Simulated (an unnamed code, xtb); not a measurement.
**Ligand exchange: HF + SiH2(SiH3)F → SiH4 + SiH2F2**

Species: HF, singlet; SiH2(SiH3)F, singlet; SiH4 (silane) `[SiH4]`, singlet; SiH2F2 `F[SiH2]F`, singlet. The partners trade F for SiH3: H–F and Si–SiH3 bonds give way to H–SiH3 and Si–F.

Shapes, held fixed at every level: PBE0-D4/def2-TZVP. Programs: unnamed code, xtb 6.7.1. The zero-point and thermal change to 298 K, harmonic and unscaled (PBE0-D4/def2-TZVP), is -2.7 kJ/mol.

| level | kind | ΔH(298 K) (kJ/mol) | less CCSD(T)/CBS estimate | core time (sum over the molecules) |
| --- | --- | --- | --- | --- |
| GFN1-xTB | semi-empirical | -310.9 | -149.1 | – |
| SPW92/def2-TZVPP | LDA | -144.1 | +17.7 | 3.9 s |
| PBE0-D4/def2-TZVPP | global hybrid | -145.3 | +16.5 | 7.3 s |
| r2SCAN0-D4/def2-TZVPP | global hybrid | -162.5 | -0.7 | 12 s |
| B2PLYP/def2-TZVPP | double hybrid | -171.9 | -10.1 | 11 s |
| CCSD/def2-SVP | coupled cluster or CI | -164.3 | -2.5 | – |
| CCSD/def2-TZVPP | coupled cluster or CI | -168.1 | -6.3 | – |
| CCSD(T)/CBS estimate | coupled cluster or CI | -161.8 | 0.0 | 2 min |

The highest level, CCSD(T)/CBS estimate, gives ΔH(298 K) = -161.8 kJ/mol; the levels span -310.9 to -144.1. GFN1-xTB strays far from the other rows. The column of differences is taken from that level and isn't an error. No measured value is set beside it here. The CBS estimate extrapolates MP2 from def2-TZVPP and def2-QZVPP and adds CCSD(T) − MP2 in the triple-zeta set, cores frozen. Core time is wall time times threads, on shared x86 and Arm servers, and rough.

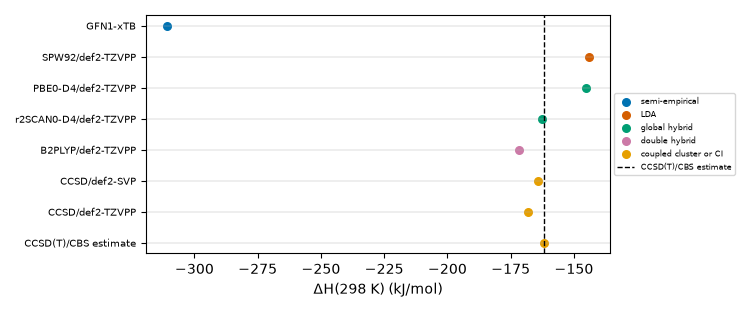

The values of the table, level by level.

Run times: of the runs behind this, on various AMD EPYC, Arm Neoverse and Intel Xeon processors (where recorded): PBE0-D4/def2-TZVP vibrational analysis in the unnamed code (4 runs, 2 to 8 atoms), 1.2 to 40 s each on 2 to 4 threads. Each time covers all that its run computed. Some hosts were shared, and the unnamed code was a development build.
